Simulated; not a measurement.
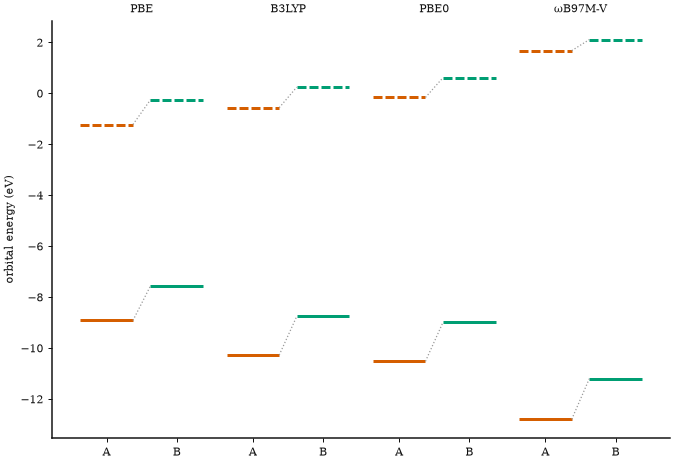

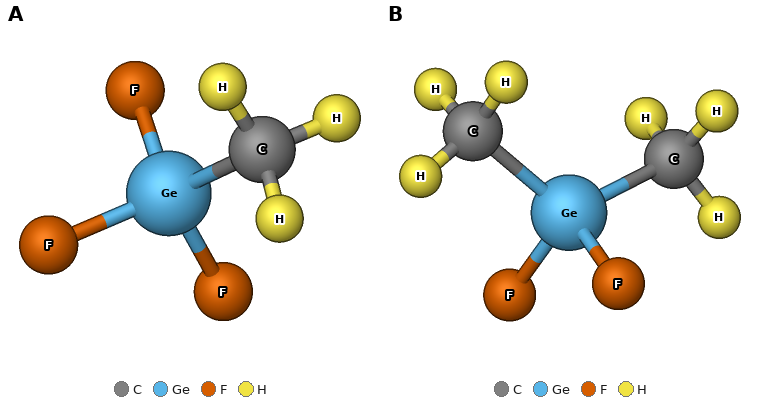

One change: A, CH₃F₃Ge (SMILES [CH3][Ge]([F])([F])[F]), becomes B, C₂H₆F₂Ge (SMILES [CH3][Ge]([CH3])([F])[F]). F on Ge is replaced by CH₃. HOMO (solid) and LUMO (dashed) computed in def2-TZVPP at PBE0-D4/def2-TZVP geometries, both minima by their frequencies, gas phase. Empty levels above zero depend strongly on the basis.

What does the change do to HOMO and LUMO?

PBE: the HOMO rises by 1.36 eV, the LUMO rises by 0.97 eV, and the separation goes from 7.69 to 7.31 eV. B3LYP: the HOMO rises by 1.52 eV, the LUMO rises by 0.81 eV, and the separation goes from 9.71 to 9.00 eV. PBE0: the HOMO rises by 1.53 eV, the LUMO rises by 0.78 eV, and the separation goes from 10.36 to 9.60 eV. ωB97M-V: the HOMO rises by 1.59 eV, the LUMO rises by 0.43 eV, and the separation goes from 14.47 to 13.31 eV.

Do the functionals agree on the effect?

They agree on the direction for both levels; the HOMO shift lies between 1.36 and 1.59 eV and the LUMO shift between 0.43 and 0.97 eV, while the separations themselves differ by up to 6.8 eV between functionals.
